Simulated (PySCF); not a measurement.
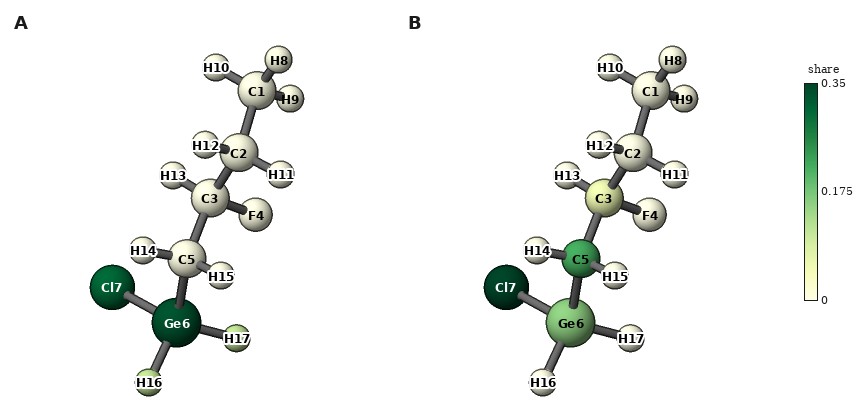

Each panel colours the atoms by their Löwdin share in one orbital (up to four of the largest shares; other atoms are shown as zero). Computed geometry: GFN2-xTB optimisation. No frequency run is at hand to confirm it as a minimum. Method: PBE0/def2-SVPD (PySCF 2.14.0).

### The panels show the HOMO, LUMO, in some order. Which is which?

A: LUMO, 0.05 eV; Ge6 0.33, Cl7 0.30, H17 0.11, H16 0.11
B: HOMO, −8.39 eV; Cl7 0.35, C5 0.21, Ge6 0.15, C3 0.06

The geometry is semi-empirical. Around Ge such bond lengths and angles can be off by a tenth of an ångström or more and by several degrees, and values that hang on the shape move with them.

Cost: the TDDFT PBE0/def2-SVPD run behind this (17 atoms in its input) took 2.3 min on one thread of Arm Neoverse N1, with a peak memory of 1 GiB. The host was shared with other jobs.
